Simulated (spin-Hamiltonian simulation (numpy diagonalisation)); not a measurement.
# Angular dependence of the EPR lines of Cr⁵⁺

Each point is a computed resonance of Cr⁵⁺ at 9.5 GHz for one direction of the field in the zx plane. Spin S = 1/2; g = 1.9515, 1.9685 and 1.9472 along x, y and z; A⊥(⁵³Cr) = 23.9 MHz and A∥(⁵³Cr) = 106 MHz.

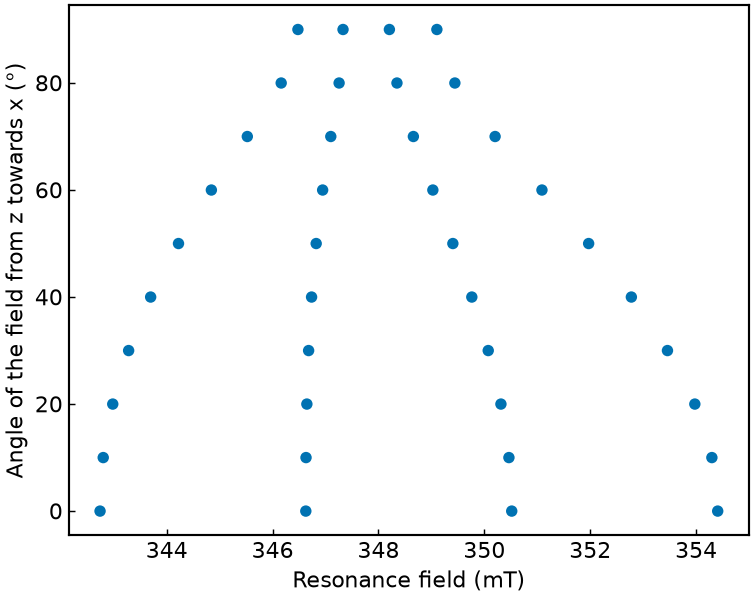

The ⁵³Cr nucleus, with spin 3/2, splits the resonance into four. With the field along z the lines run from 342.7 to 354.4 mT, so |A| = g μ_B ΔB/h = 106 MHz for a mean step of 3.89 mT. With the field along x the lines run from 346.5 to 349.1 mT, so |A| = g μ_B ΔB/h = 23.9 MHz for a mean step of 0.88 mT.
